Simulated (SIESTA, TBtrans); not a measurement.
# Transport through 5 atomic layers of GaSb(001), Sb-terminated, between W(100) leads (relaxed at zero bias, lead layers held), part 3 of 3

A study of how the conductance of 5 atomic layers of GaSb(001), Sb-terminated, between W(100) leads (relaxed at zero bias, lead layers held) changes with the level of theory. The current runs along the third cell vector; the first and last atoms are layers of the leads.

SIESTA 5.4.2 and TBtrans 5.4.2; PBE, numerical atomic orbitals (DZP), PseudoDojo norm-conserving files converted to PSML; other levels are named step by step (the session's first sound run).

So far. Step 3 (The electrode): SIESTA lists orbital radii in bohr. The longest on the lead's atoms, 6.68 bohr, is 3.54 Å, so two such orbitals overlap up to 7.07 Å; the nearest atoms of layers two apart are 8.26 Å apart. The projectors of the pseudopotentials let the Hamiltonian reach a little farther than the overlap. Step 4 (Self-consistent junction, 0 V, case PBE, DZP, periodic): This run is periodic; the leads' self-energies come in only at the next step.

**5. T(E) at 0 V, case PBE, DZP, periodic**

This step: PBE, numerical atomic orbitals (DZP), PseudoDojo norm-conserving files converted to PSML; Hamiltonian of the periodic cell between leads' self-energies (TBtrans 5.4.2).

With the Hamiltonian fixed, the transmission follows on an energy grid along the real axis; no further self-consistency is needed.

Contents of TBT.fdf:

```
TS.Voltage 0 eV
TBT.HS DEV.TSHS
%block TBT.k
  12 0 0 0.0
  0 12 0 0.0
  0 0 1 0.0
%endblock TBT.k
%block TBT.Contour.line
  from -1.02 eV to 1.02 eV
  delta 0.04 eV
  method mid-rule
%endblock TBT.Contour.line
TBT.T.Bulk true
TBT.DOS.Gf true
TBT.T.Eig 0
TBT.Elecs.Eta 0.0001 eV
%include DEV.fdf
```

Command:

```
$ OMP_NUM_THREADS=1 mpirun -n 4 tbtrans TBT.fdf > periodic.tbt0.out
```

Output:

```text
[set-up: chosen lines alone; mixer, timer, moment and ruler lines and repeats of a warning are left out throughout]
                           *  WELCOME TO TBtrans  *
reinit: Reading from file TBT.fdf
reinit: System Label: DEV
tbt: Number of transport k-points = 74
tbt: Electronic temperature (reference)             =  300.0000 K
tbt: No applied bias
tbt:           >> Electrodes <<
tbt: >> Left
tbt:   Chemical shift                               =    0.000000 eV
tbt:   Electronic temperature                       =  300.000000 K
tbt:   Electrode self-energy imaginary Eta          =  0.1000E-03 eV
tbt: >> Right
tbt:   Chemical shift                               =    0.000000 eV
tbt:   Electronic temperature                       =  300.000000 K
tbt:   Electrode self-energy imaginary Eta          =  0.1000E-03 eV
ts:              >> TBtrans contour <<
 Left principal cell is perfect!
 Right principal cell is perfect!
Region (15): [A]-device
  [ 9 -- 23 ]
  [ 1 -- 8 ]
  [ 9 -- 14 ]
  [ 24 -- 31 ]
  [ 17 -- 23 ]
Region (3): [TRI] device region
tbt: [memory] sum of electrode and sparse: 19.485 MB
tbt: Estimated file size of DEV.TBT.nc: 8.460 MB
[...]
Currents (ensure entire Fermi function window):
Left -> Right, V [V] / I [A]:  0.00000     V /  0.00000     A
Left -> Right, V [V] / P [W]:  0.00000     V /  0.00000     W
```

The job ended after 3.8 min (4 MPI ranks of Intel Xeon Platinum 8375C at 2.90GHz (Ice Lake), shared host; peak memory 0.28 GiB).

Numbers from this step:

* transmission at the Fermi level: 0.2687
* open channels of the lead: 2.568
* conductance: 0.2685 G₀
* conductance per area: 1.03e14 S/m²

One spin. Table of transmission by energy, zero at the Fermi level:

| energy (eV) | transmission |
| --- | --- |
| -1.000 | 0.127 |
| -0.840 | 0.141 |
| -0.760 | 0.232 |
| -0.680 | 0.215 |
| -0.520 | 0.135 |
| -0.480 | 0.290 |
| -0.400 | 0.192 |
| -0.240 | 0.144 |
| -0.080 | 0.267 |
| -0.040 | 0.287 |
| 0.000 | 0.269 |
| 0.080 | 0.255 |
| 0.240 | 0.248 |
| 0.400 | 0.248 |
| 0.520 | 0.312 |
| 0.640 | 0.450 |
| 0.680 | 0.421 |
| 0.840 | 0.348 |
| 1.000 | 0.451 |

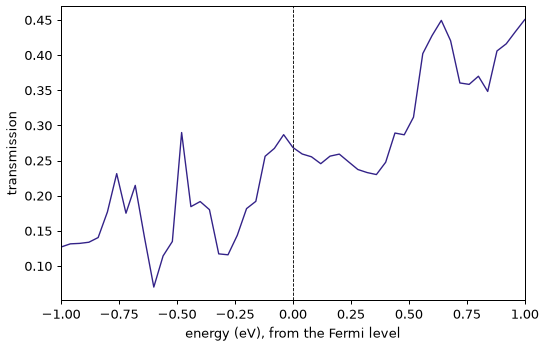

Transmission against energy.

At the mean Fermi level; k in fractions of b1, b2. Transmission by k, the first 40 of 74 rows:

| k1 | k2 | weight | t |
| --- | --- | --- | --- |
| -0.4167 | 0 | 0.01389 | 0.4932 |
| -0.3333 | 0 | 0.01389 | 0.214 |
| -0.25 | 0 | 0.01389 | 0.1675 |
| -0.1667 | 0 | 0.01389 | 0.7108 |
| -0.08333 | 0 | 0.01389 | 0.5448 |
| 0 | 0 | 0.006944 | 0.08926 |
| 0.5 | 0 | 0.006944 | 7.31e-7 |
| -0.4167 | 0.08333 | 0.01389 | 0.6589 |
| -0.3333 | 0.08333 | 0.01389 | 0.2079 |
| -0.25 | 0.08333 | 0.01389 | 0.09962 |
| -0.1667 | 0.08333 | 0.01389 | 0.704 |
| -0.08333 | 0.08333 | 0.01389 | 0.8493 |
| 0 | 0.08333 | 0.01389 | 0.5359 |
| 0.08333 | 0.08333 | 0.01389 | 0.8493 |
| 0.1667 | 0.08333 | 0.01389 | 0.704 |
| 0.25 | 0.08333 | 0.01389 | 0.09962 |
| 0.3333 | 0.08333 | 0.01389 | 0.2079 |
| 0.4167 | 0.08333 | 0.01389 | 0.6589 |
| 0.5 | 0.08333 | 0.01389 | 3.97e-7 |
| -0.4167 | 0.1667 | 0.01389 | 0.6859 |
| -0.3333 | 0.1667 | 0.01389 | 0.1737 |
| -0.25 | 0.1667 | 0.01389 | 0.01016 |
| -0.1667 | 0.1667 | 0.01389 | 7.17e-5 |
| -0.08333 | 0.1667 | 0.01389 | 0.825 |
| 0 | 0.1667 | 0.01389 | 0.7676 |
| 0.08333 | 0.1667 | 0.01389 | 0.825 |
| 0.1667 | 0.1667 | 0.01389 | 7.17e-5 |
| 0.25 | 0.1667 | 0.01389 | 0.01016 |
| 0.3333 | 0.1667 | 0.01389 | 0.1737 |
| 0.4167 | 0.1667 | 0.01389 | 0.6859 |
| 0.5 | 0.1667 | 0.01389 | 1.18e-7 |
| -0.4167 | 0.25 | 0.01389 | 0.001833 |
| -0.3333 | 0.25 | 0.01389 | 0.1366 |
| -0.25 | 0.25 | 0.01389 | 2.41e-4 |
| -0.1667 | 0.25 | 0.01389 | 0.01368 |
| -0.08333 | 0.25 | 0.01389 | 0.1224 |
| 0 | 0.25 | 0.01389 | 0.192 |
| 0.08333 | 0.25 | 0.01389 | 0.1224 |
| 0.1667 | 0.25 | 0.01389 | 0.01368 |
| 0.25 | 0.25 | 0.01389 | 2.41e-4 |

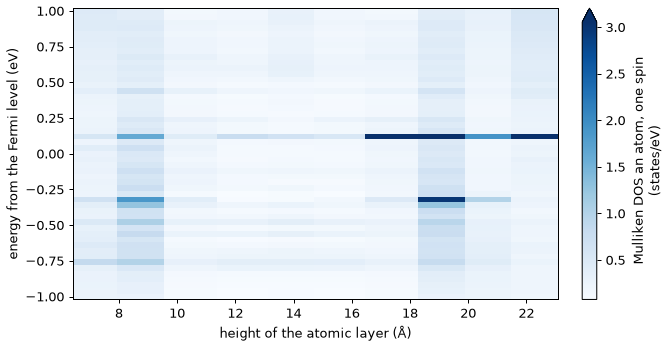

Mulliken DOS an atom, one spin over height of the atomic layer and energy from the Fermi level.

One spin. The open channels of the lead by energy, zero at the Fermi level:

| energy (eV) | open channels of the lead |
| --- | --- |
| -1.000 | 2.68 |
| -0.880 | 2.65 |
| -0.760 | 2.49 |
| -0.640 | 2.43 |
| -0.520 | 2.49 |
| -0.400 | 2.29 |
| -0.280 | 2.18 |
| -0.160 | 2.37 |
| -0.040 | 2.33 |
| 0.000 | 2.57 |
| 0.040 | 2.60 |
| 0.160 | 2.85 |
| 0.280 | 3.21 |
| 0.400 | 3.37 |
| 0.520 | 3.62 |
| 0.640 | 3.82 |
| 0.760 | 4.33 |
| 0.880 | 4.61 |
| 1.000 | 4.69 |

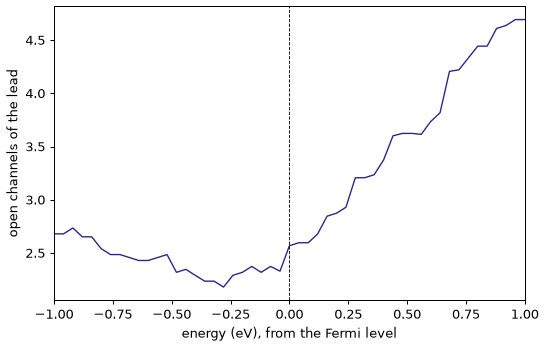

Open channels of the lead against energy.

One spin; device region. Density of states, device against energy, zero at the Fermi level; read off at these points:

| energy (eV) | density of states, device (states/eV) |
| --- | --- |
| -1.000 | 2.98 |
| -0.840 | 3.76 |
| -0.760 | 8.48 |
| -0.680 | 5.66 |
| -0.520 | 5.22 |
| -0.400 | 5.04 |
| -0.320 | 14.9 |
| -0.240 | 5.07 |
| -0.080 | 4.42 |
| 0.000 | 4.21 |
| 0.080 | 4.13 |
| 0.120 | 42.5 |
| 0.240 | 4.88 |
| 0.400 | 3.88 |
| 0.520 | 4.74 |
| 0.680 | 5.29 |
| 0.840 | 4.93 |
| 1.000 | 5.28 |

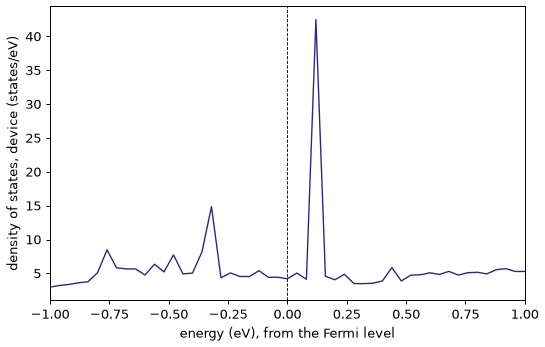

Density of states, device against energy.

The conductance is 0.269 G0. By hand: With G0 = 2e²/h = 77.48 µS, G = 0.269 × 77.48 µS = 20.8 µS, a resistance of 48.1 kΩ a cell. Per area that is a resistance of 0.00972 Ω µm², or 8.68 fΩ m² once the contact resistance of the lead's 2.506 channels (thermal mean) is taken off.

**6. The junction at zero bias, case basis SZP**

This step: PBE, numerical atomic orbitals (SZP), PseudoDojo norm-conserving files converted to PSML; periodic run of the junction (SIESTA 5.4.2).

Changed here: basis SZP. A smaller basis is cheaper as a rule and a larger one more complete; the conductance shows what that is worth. The electrode was run again at this level first.

Contents of DEV.fdf:

```
SystemLabel DEV
NumberOfAtoms 31
NumberOfSpecies 3
%block ChemicalSpeciesLabel
  1 74 W
  2 51 Sb
  3 31 Ga
%endblock ChemicalSpeciesLabel
LatticeConstant 1.0 Ang
%block LatticeVectors
  4.497199 0.000000 0.000000
  0.000000 4.497199 0.000000
  0.000000 0.000000 29.412821
%endblock LatticeVectors
AtomicCoordinatesFormat Ang
%block AtomicCoordinatesAndAtomicSpecies
  0.000000 0.000000 0.795000 1
  2.248600 2.248600 0.795000 1
  2.248600 0.000000 2.385000 1
  0.000000 2.248600 2.385000 1
  0.000000 0.000000 3.975000 1
  2.248600 2.248600 3.975000 1
  2.248600 0.000000 5.565000 1
  0.000000 2.248600 5.565000 1
  -0.000001 0.000001 7.151607 1
  2.248599 2.248600 7.205353 1
  2.248594 -0.000000 8.695824 1
  0.000000 2.248600 8.676970 1
  -0.000005 0.000001 10.444593 2
  2.248598 0.000001 12.323038 3
  2.248600 2.248600 13.910658 2
  0.000000 2.248601 15.497263 3
  0.000001 0.000001 17.379504 2
  2.248600 0.000001 19.152445 1
  -0.000000 2.248600 19.136799 1
  -0.000000 -0.000003 20.678409 1
  2.248598 2.248598 20.624830 1
  2.248597 -0.000017 22.270491 1
  -0.000003 2.248594 22.275528 1
  0.000000 0.000000 23.847821 1
  2.248600 2.248600 23.847821 1
  2.248600 0.000000 25.437821 1
  0.000000 2.248600 25.437821 1
  0.000000 0.000000 27.027821 1
  2.248600 2.248600 27.027821 1
  2.248600 0.000000 28.617821 1
  0.000000 2.248600 28.617821 1
%endblock AtomicCoordinatesAndAtomicSpecies
XC.Functional GGA
XC.Authors PBE
PAO.BasisSize SZP
PAO.EnergyShift 0.01 Ry
PAO.SplitNorm 0.15
Mesh.Cutoff 300 Ry
ElectronicTemperature 300 K
Spin non-polarized
MaxSCFIterations 200
SCF.MustConverge true
SCF.DM.Tolerance 0.0001
SCF.H.Tolerance 0.001 eV
SCF.Mixer.Method Pulay
SCF.Mixer.Weight 0.05
SCF.Mixer.History 10
WriteMullikenPop 1
%block kgrid.MonkhorstPack
  6 0 0 0.0
  0 6 0 0.0
  0 0 2 0.0
%endblock kgrid.MonkhorstPack
%block TS.Elecs
  Left
  Right
%endblock TS.Elecs
%block TS.Elec.Left
  HS ELEC.TSHS
  DM-init bulk
  chemical-potential Left
  semi-inf-direction -A3
  electrode-position 1
  bulk true
  Eta 0.0001 eV
  Out-of-core true
  tbt.Out-of-core false
%endblock TS.Elec.Left
%block TS.Elec.Right
  HS ELEC.TSHS
  DM-init bulk
  chemical-potential Right
  semi-inf-direction +A3
  electrode-position end -1
  bulk true
  Eta 0.0001 eV
  Out-of-core true
  tbt.Out-of-core false
%endblock TS.Elec.Right
%block TS.ChemPots
  Left
  Right
%endblock TS.ChemPots
%block TS.ChemPot.Left
  mu V/2
  contour.eq
    begin
      C-Left
      T-Left
    end
%endblock TS.ChemPot.Left
%block TS.Contour.C-Left
  part circle
  from -100.0 eV + V/2 to -10 kT + V/2
  points 40
  method g-legendre
%endblock TS.Contour.C-Left
%block TS.Contour.T-Left
  part tail
  from prev to inf
  points 10
  method g-fermi
%endblock TS.Contour.T-Left
%block TS.ChemPot.Right
  mu -V/2
  contour.eq
    begin
      C-Right
      T-Right
    end
%endblock TS.ChemPot.Right
%block TS.Contour.C-Right
  part circle
  from -100.0 eV - V/2 to -10 kT - V/2
  points 40
  method g-legendre
%endblock TS.Contour.C-Right
%block TS.Contour.T-Right
  part tail
  from prev to inf
  points 10
  method g-fermi
%endblock TS.Contour.T-Right
TS.Elecs.Neglect.Principal true
TS.Contours.Eq.Pole 2.5 eV
%block TS.Contours.nEq
  neq
%endblock TS.Contours.nEq
%block TS.Contour.nEq.neq
  part line
  from -|V|/2 - 5 kT to |V|/2 + 5 kT
  delta 0.02 eV
  method mid-rule
%endblock TS.Contour.nEq.neq
Diag.ParallelOverK true
SaveElectrostaticPotential true
DM.UseSaveDM true
SolutionMethod diagon
TS.HS.Save true
```

Command:

```
$ OMP_NUM_THREADS=1 mpirun -n 4 siesta DEV.fdf > szp.scf0.out
```

Output:

```text
[...]
initatomlists: Number of atoms, orbitals, and projectors:     31   408   922
siesta: k-grid: Number of k-points = 46
Attempting to read DM from file... Failed...
InitMesh: MESH = 48 x 48 x 320 = 737280
[...]
iscf     Eharris(eV)        E_KS(eV)     FreeEng(eV)     dDmax    Ef(eV) dHmax(eV)
[...]
scf:   22   -65215.233732   -65215.233730   -65215.275032  0.000168 -3.220880  0.002408
   scf:   23   -65215.233734   -65215.233732   -65215.275033  0.000044 -3.220886  0.001484
   scf:   24   -65215.233735   -65215.233733   -65215.275033  0.000012 -3.220899  0.001111
   scf:   25   -65215.233738   -65215.233736   -65215.275033  0.000045 -3.220951  0.000711
[...]
SCF Convergence by DM+H criterion
max |DM_out - DM_in|         :     0.0000449715
max |H_out - H_in|      (eV) :     0.0007110544
SCF cycle converged after 25 iterations
siesta:         Total =  -65215.233736
siesta:         Fermi =      -3.220951
Job completed
```

It took 1.7 min on 4 MPI ranks; peak memory 1.3 GiB.

Numbers from this step:

| Property | Result |
| --- | --- |
| free energy | -65215.2750 eV |
| Fermi energy | -3.221 eV |
| orbitals | 408 |
| lead step | 0.05574 eV |

Counted from each run's Fermi level, the end layer's on-site energies lie 0.056 eV from those of the bulk electrode, a step that scatters a little. The largest force on an atom between the electrode layers is 0.34 eV/Å.

**7. T(E) at 0 V, case basis SZP**

This step: PBE, numerical atomic orbitals (SZP), PseudoDojo norm-conserving files converted to PSML; Hamiltonian of the periodic cell between leads' self-energies (TBtrans 5.4.2).

TBT.fdf is that of step 5.

Command:

```
$ OMP_NUM_THREADS=1 mpirun -n 4 tbtrans TBT.fdf > szp.tbt0.out
```

Output:

```text
[set-up: chosen lines alone; mixer, timer, moment and ruler lines and repeats of a warning are left out throughout]
                           *  WELCOME TO TBtrans  *
reinit: Reading from file TBT.fdf
reinit: System Label: DEV
tbt: Number of transport k-points = 74
tbt: Electronic temperature (reference)             =  300.0000 K
tbt: No applied bias
tbt:           >> Electrodes <<
tbt: >> Left
tbt:   Chemical shift                               =    0.000000 eV
tbt:   Electronic temperature                       =  300.000000 K
[...]
tbt:   Electronic temperature                       =  300.000000 K
tbt:   Electrode self-energy imaginary Eta          =  0.1000E-03 eV
ts:              >> TBtrans contour <<
 Left principal cell is perfect!
 Right principal cell is perfect!
Region (15): [A]-device
  [ 9 -- 23 ]
  [ 1 -- 8 ]
  [ 9 -- 14 ]
  [ 24 -- 31 ]
  [ 17 -- 23 ]
Region (3): [TRI] device region
tbt: [memory] sum of electrode and sparse: 10.611 MB
tbt: Estimated file size of DEV.TBT.nc: 5.925 MB
[...]
Currents (ensure entire Fermi function window):
Left -> Right, V [V] / I [A]:  0.00000     V /  0.00000     A
Left -> Right, V [V] / P [W]:  0.00000     V /  0.00000     W
```

Run time: 1.8 min. Hardware: 4 MPI ranks; peak memory 0.23 GiB.

Numbers from this step:

| Property | Result |
| --- | --- |
| transmission at the Fermi level | 0.2501 |
| open channels of the lead | 2.595 |
| conductance | 0.2543 G₀ |
| conductance per area | 9.74e13 S/m² |

One spin. Transmission against energy, zero at the Fermi level:

| energy (eV) | transmission |
| --- | --- |
| -1.000 | 0.123 |
| -0.840 | 0.146 |
| -0.680 | 0.168 |
| -0.520 | 0.142 |
| -0.480 | 0.266 |
| -0.400 | 0.191 |
| -0.240 | 0.121 |
| -0.080 | 0.250 |
| 0.000 | 0.250 |
| 0.080 | 0.255 |
| 0.120 | 0.266 |
| 0.240 | 0.236 |
| 0.400 | 0.204 |
| 0.440 | 0.241 |
| 0.520 | 0.278 |
| 0.600 | 0.417 |
| 0.680 | 0.388 |
| 0.800 | 0.355 |
| 0.840 | 0.324 |
| 1.000 | 0.405 |

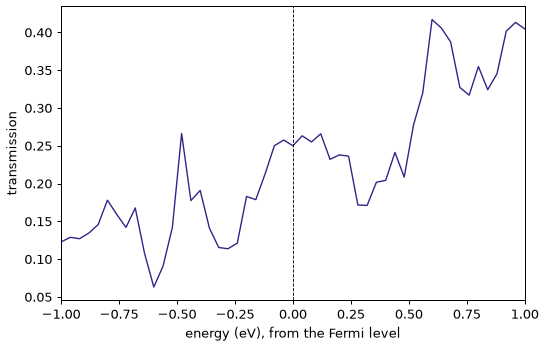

Transmission against energy.

The conductance is 0.254 G0, 5.3 % under that of the case PBE, DZP, periodic. Per area that is a resistance of 0.0103 Ω µm², or 9.20 fΩ m² once the contact resistance of the lead's 2.459 channels (thermal mean) is taken off.

**8. The ladder of levels**

This step: transmission of one junction over levels of basis, functional and code, with cost (SIESTA post-processed).

The levels are set side by side. They share one geometry, unless a row names other leads, so they differ by the settings that each row names.

Times from shared hosts. Ladder, by row:

| level | program | T at E_F, sum over listed spins | conductance (G0) | r.m.s. of T(E) from the first row | core-minutes, all zero-bias steps |
| --- | --- | --- | --- | --- | --- |
| PBE, DZP, periodic | TBtrans | 0.2687 | 0.2685 | 0 | 30.89 |
| basis SZP | TBtrans | 0.2501 | 0.2543 | 0.03384 | 14.78 |

1e-10 stands for smaller values and for energies where a level's lead has no channel. Transmission against energy, zero at the Fermi level:

| energy (eV) | PBE, DZP, periodic | basis SZP |
| --- | --- | --- |
| -1.000 | 0.127 | 0.123 |
| -0.840 | 0.141 | 0.146 |
| -0.760 | 0.232 | 0.159 |
| -0.680 | 0.215 | 0.168 |
| -0.520 | 0.135 | 0.142 |
| -0.480 | 0.290 | 0.266 |
| -0.400 | 0.192 | 0.191 |
| -0.240 | 0.144 | 0.121 |
| -0.080 | 0.267 | 0.250 |
| -0.040 | 0.287 | 0.258 |
| 0.000 | 0.269 | 0.250 |
| 0.080 | 0.255 | 0.255 |
| 0.240 | 0.248 | 0.236 |
| 0.400 | 0.248 | 0.204 |
| 0.520 | 0.312 | 0.278 |
| 0.640 | 0.450 | 0.406 |
| 0.680 | 0.421 | 0.388 |
| 0.840 | 0.348 | 0.324 |
| 1.000 | 0.451 | 0.405 |

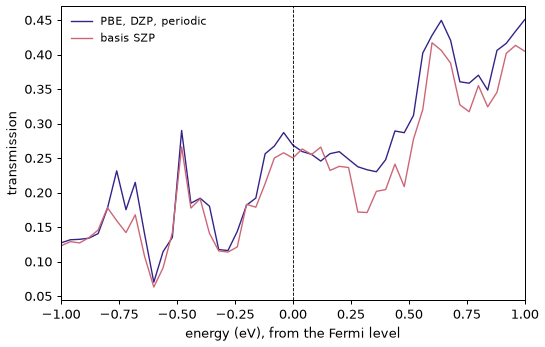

Transmission, plotted against energy.

**9. Outcome**

* conductance, PBE, DZP, periodic: 0.269 G₀
* conductance, basis SZP: 0.254 G₀
* largest force component left on a free atom in the relaxation shown, at its settings: 0.0417 eV/Å

In words: The conductance is 0.269 G0 by PBE, DZP, periodic and spans 0.254 (basis SZP) to 0.269 G0 (PBE, DZP, periodic) over the 2 levels of the ladder counted here; side tests aren't counted. So the choice hardly matters here. In the case PBE, DZP, periodic the junction passes 11 % of what the lead's channels allow. Among rungs that give a conductance the cost spans 15 to 31 core-minutes on shared hosts, where costs within about 30 % count as alike and the number of cycles enters too; among the ladder's rungs the cheapest within 10 % of the conductance by PBE, DZP, periodic is basis SZP, a match at the Fermi level that need not hold over the whole curve. The transverse mesh and the energy step were not refined, so the conductance is not shown to be converged. The barrier is strained to the lead's lattice, with one termination and registry; semilocal functionals give it too small a gap. Spin-orbit coupling is left out. Of the session's 8 records, 1 is not shown: repeated electrode runs and relaxations, cycles of the same form as earlier ones, some side tests of settings, or summaries that rest on unsound runs.

[Logs are printed without paths, hosts, clocks, repeated set-up lines and the standing remarks that a program may print on its own settings, such as how far it seeks lower states.]

[Hosts, paths, dates, database ids (printed as entryN), source tags and the programs' standing remarks are cut or masked in the printed files.]

[The hand estimate by Mott's formula is printed only where it lies within 25 % of the full integral.]
